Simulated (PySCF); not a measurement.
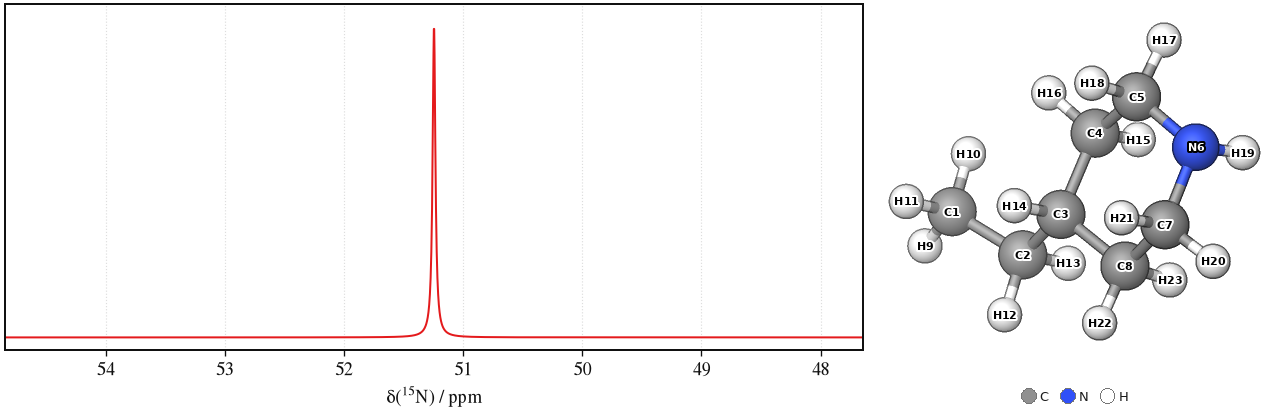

Spectrum and numbered structure of C₇H₁₅N (4-ethylpiperidine), SMILES CCC1CCNCC1. GIAO shifts, PBE0/pcSseg-1 (IEF-PCM dichloromethane) in PySCF, at a PBE0-D3(BJ)/def2-SVP geometry (no frequency check), against NH₃ for ¹⁵N computed at the same level (¹⁵N: a single molecule, while the usual scales start at liquid NH₃ or nitromethane; multiply bonded nitrogen can come out tens of ppm too deshielded). fully decoupled, line heights follow the number of nuclei, widths are arbitrary (no quadrupolar broadening); values of one conformer, averaged over nuclei that symmetry, rotation about single bonds, ring flips or inversion at nitrogen exchange, these motions taken as fast; other conformers aren't averaged in.

### Where does the ¹⁵N line lie?

At 51.2 ppm (N6).

Cost: the PBE0/pcSseg-1 NMR shielding run behind this (23 atoms in its input) took 30 s of wall time on one thread of Arm Neoverse V2, with a peak memory of 1.1 GiB. The host was shared with other jobs, which can slow a run.
